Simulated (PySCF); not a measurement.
# Run report: CH$_{6}$BClSi, geometry relaxation

System: CH$_{6}$BClSi, SMILES BC[SiH2]Cl.
Method: PBE0-D3(BJ)/def2-SVP geometry optimisation, gas phase (PySCF 2.14.0).

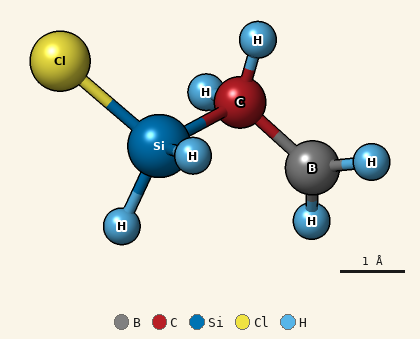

**Figure 1.** The input geometry (ball-and-stick view, seen at a tilt). Bond lengths as drawn: B–C 1.54 Å, B–H 1.15 to 1.19 Å, Cl–Si 2.06 Å, C–H 1.10 Å, C–Si 1.90 Å and H–Si 1.43 to 1.48 Å.

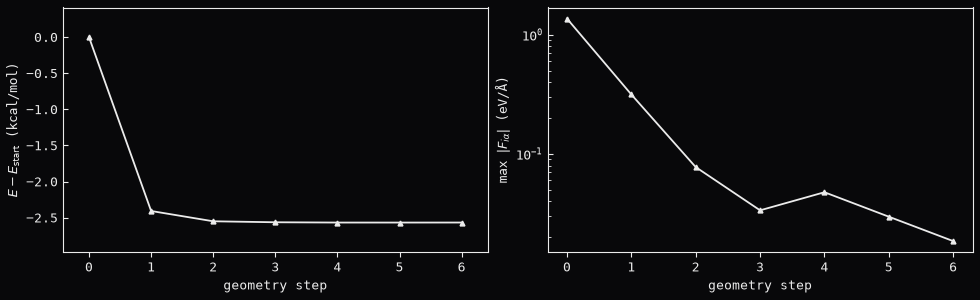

**Figure 2.** Progress of the relaxation, step by step (steps are counted from 0).

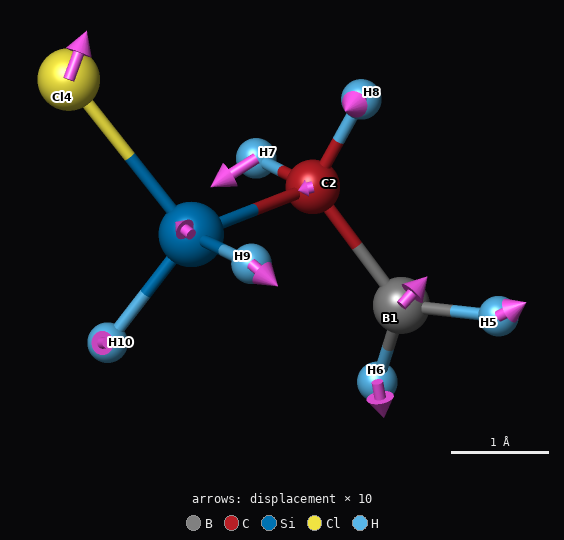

**Figure 3.** The starting structure with the displacements as pink arrows, magnified 10 times (ball-and-stick view, seen at a tilt). The two geometries are laid on each other by the best rigid fit. The largest move after the best rigid fit is that of H7, 0.056 Å. By element the largest moves are H 0.056 Å, Cl 0.054 Å, B 0.041 Å, Si 0.027 Å, C 0.016 Å. Among the contacts that change: B1–H6 1.151 → 1.210 Å, Si3–H9 1.432 → 1.489 Å, C2–Si3 1.900 → 1.884 Å, B1–H5 1.194 → 1.210 Å. Among the angles that change: H7–C2–H8 107.3° → 110.6°, Si3–C2–H7 106.5° → 104.2°, B1–C2–Si3 107.0° → 109.2°. The energy falls by 2.57 kcal/mol in 6 geometry steps. The largest force component goes from 1.4 to 0.019 eV/Å. (Atoms are counted from 1 in the order of the input.)

These pictures come from the run below.

**Input file**
```
{"job": {"xc": "PBE0", "basis": "def2-SVP", "d3": "d3bj", "grid": 1, "shake": 0.01, "kind": "geom"}, "charge": 0, "multiplicity": 1}
B     -1.525640    -0.444650     0.133010
C     -0.406890     0.605750     0.296110
Si     1.203660    -0.200500    -0.309550
Cl     2.739990     1.160060    -0.089720
H     -2.143840    -0.486370    -0.887240
H     -1.798310    -1.166180     0.987620
H     -0.230050     0.911900     1.333480
H     -0.523100     1.520720    -0.299760
H      1.158820    -0.552060    -1.697210
H      1.575800    -1.369580     0.512200
```

The first line tells a small driver script what to run in PySCF; the rest is the geometry in Å.

Command:
```bash
OMP_NUM_THREADS=1 python <driver script> task.json out
```

**Log**
```
step   0  E = -815.64445895  max force = 0.026581
step   1  E = -815.64829428  max force = 0.006139
step   2  E = -815.64852158  max force = 0.001511
step   3  E = -815.64854321  max force = 0.000656
step   4  E = -815.64854939  max force = 0.000929
step   5  E = -815.64854964  max force = 0.000579
step   6  E = -815.64854894  max force = 0.000362
optimisation converged
```

**Trajectory as extended XYZ (Å, eV, eV/Å), 7 frames, from step=0 to step=6**
```
10
Properties=species:S:1:pos:R:3:forces:R:3 step=0 energy=-22194.81623
B    -1.5256   -0.4446    0.1330    0.1898   1.3669  -0.7747
C    -0.4069    0.6058    0.2961    0.2130  -0.1969  -0.0767
Si    1.2037   -0.2005   -0.3095   -0.1114   0.5823   1.1570
Cl    2.7400    1.1601   -0.0897    0.1801   0.2160   0.0041
H    -2.1438   -0.4864   -0.8872   -0.1529  -0.1635  -0.3891
H    -1.7983   -1.1662    0.9876   -0.2599  -1.0850   1.1233
H    -0.2301    0.9119    1.3335    0.1819  -0.1564   0.2708
H    -0.5231    1.5207   -0.2998   -0.0406  -0.0237  -0.3165
H     1.1588   -0.5521   -1.6972   -0.1479  -0.3059  -1.1139
H     1.5758   -1.3696    0.5122   -0.0521  -0.2338   0.1158
10
Properties=species:S:1:pos:R:3:forces:R:3 step=1 energy=-22194.92059
B    -0.9295    0.3403    0.8357    0.0572  -0.3157   0.1043
C     0.2652    1.3044    0.9775    0.1105   0.2076   0.0714
Si    1.8849    0.4980    0.4499   -0.1613  -0.0123  -0.2490
Cl    3.4249    1.8777    0.6530   -0.0847  -0.0722   0.0152
H    -1.5351    0.2582   -0.2061   -0.0642   0.0289  -0.0314
H    -1.2290   -0.4178    1.7409    0.0119   0.1425  -0.1086
H     0.4530    1.6156    2.0196   -0.0117   0.0070  -0.0007
H     0.1816    2.1921    0.3260    0.0314  -0.0219   0.0230
H     1.8217    0.1043   -0.9920    0.0491   0.0260   0.1234
H     2.1912   -0.6925    1.2857    0.0617   0.0101   0.0524
10
Properties=species:S:1:pos:R:3:forces:R:3 step=2 energy=-22194.92678
B    -0.9214    0.3310    0.8371   -0.0155  -0.0354   0.0337
C     0.2675    1.3076    0.9793   -0.0110   0.0777   0.0348
Si    1.8756    0.4958    0.4397   -0.0303  -0.0383  -0.0529
Cl    3.4103    1.8749    0.6469    0.0023   0.0034  -0.0002
H    -1.5440    0.2583   -0.1982    0.0137  -0.0023  -0.0058
H    -1.2245   -0.4131    1.7442    0.0198   0.0166  -0.0238
H     0.4583    1.6182    2.0210   -0.0003  -0.0182  -0.0126
H     0.1839    2.1946    0.3286    0.0054  -0.0076  -0.0008
H     1.8244    0.0982   -0.9948    0.0017  -0.0042   0.0162
H     2.1989   -0.6851    1.2862    0.0143   0.0084   0.0114
10
Properties=species:S:1:pos:R:3:forces:R:3 step=3 energy=-22194.92737
B    -0.9178    0.3297    0.8434    0.0117   0.0175  -0.0337
C     0.2665    1.3128    0.9832   -0.0337   0.0320   0.0293
Si    1.8688    0.4950    0.4348    0.0049  -0.0286   0.0068
Cl    3.4055    1.8732    0.6305    0.0100   0.0143  -0.0094
H    -1.5349    0.2573   -0.1955   -0.0006  -0.0142   0.0085
H    -1.2150   -0.4185    1.7463    0.0051  -0.0062   0.0114
H     0.4621    1.6222    2.0237    0.0110  -0.0102  -0.0015
H     0.1809    2.1984    0.3314    0.0004  -0.0018  -0.0018
H     1.8126    0.0897   -0.9957   -0.0086  -0.0091  -0.0098
H     2.2001   -0.6794    1.2879   -0.0001   0.0063   0.0003
10
Properties=species:S:1:pos:R:3:forces:R:3 step=4 energy=-22194.92753
B    -0.9106    0.3289    0.8510    0.0263   0.0378  -0.0379
C     0.2655    1.3219    0.9900   -0.0478  -0.0184  -0.0164
Si    1.8594    0.4947    0.4276    0.0375  -0.0001   0.0448
Cl    3.3999    1.8730    0.5960    0.0033   0.0127  -0.0185
H    -1.5290    0.2457   -0.1865    0.0067   0.0019   0.0112
H    -1.1931   -0.4238    1.7527   -0.0136  -0.0313   0.0421
H     0.4704    1.6282    2.0291    0.0067  -0.0027   0.0065
H     0.1764    2.2060    0.3373    0.0044   0.0088  -0.0009
H     1.7881    0.0757   -0.9973   -0.0130  -0.0117  -0.0239
H     2.2019   -0.6700    1.2900   -0.0105   0.0031  -0.0070
10
Properties=species:S:1:pos:R:3:forces:R:3 step=5 energy=-22194.92754
B    -0.9065    0.3269    0.8575    0.0141   0.0298  -0.0248
C     0.2648    1.3247    0.9933   -0.0213  -0.0251  -0.0117
Si    1.8565    0.4952    0.4244    0.0297   0.0155   0.0266
Cl    3.3967    1.8767    0.5726   -0.0079   0.0024  -0.0174
H    -1.5239    0.2425   -0.1802   -0.0034  -0.0058   0.0090
H    -1.1850   -0.4284    1.7596   -0.0069  -0.0160   0.0242
H     0.4750    1.6315    2.0312    0.0044   0.0004   0.0065
H     0.1729    2.2077    0.3394    0.0038   0.0056   0.0021
H     1.7738    0.0683   -0.9983   -0.0079  -0.0089  -0.0111
H     2.2045   -0.6647    1.2905   -0.0046   0.0021  -0.0033
10
Properties=species:S:1:pos:R:3:forces:R:3 step=6 energy=-22194.92752
B    -0.9044    0.3251    0.8635   -0.0036   0.0020   0.0054
C     0.2647    1.3250    0.9950    0.0063  -0.0149  -0.0067
Si    1.8562    0.4964    0.4214    0.0075   0.0186  -0.0015
Cl    3.3935    1.8827    0.5529   -0.0123  -0.0036  -0.0126
H    -1.5246    0.2380   -0.1720   -0.0048  -0.0053   0.0038
H    -1.1794   -0.4308    1.7680    0.0023   0.0039   0.0005
H     0.4791    1.6333    2.0317   -0.0008  -0.0009   0.0016
H     0.1703    2.2071    0.3401    0.0036   0.0032   0.0035
H     1.7647    0.0639   -1.0000   -0.0023  -0.0059   0.0043
H     2.2089   -0.6603    1.2893    0.0041   0.0028   0.0018
```

**Key numbers**

| quantity | value |
| --- | --- |
| outcome | converged |
| total energy | −815.648549 hartree |
| dipole moment | 0.83 D |
| point group | C1 |
| hardware | 1 CPU thread, shared host |
| wall time | 21 s |
| peak memory | 0.39 GiB |

Hardware: one thread of Arm Neoverse V1. The machine was shared with other jobs.
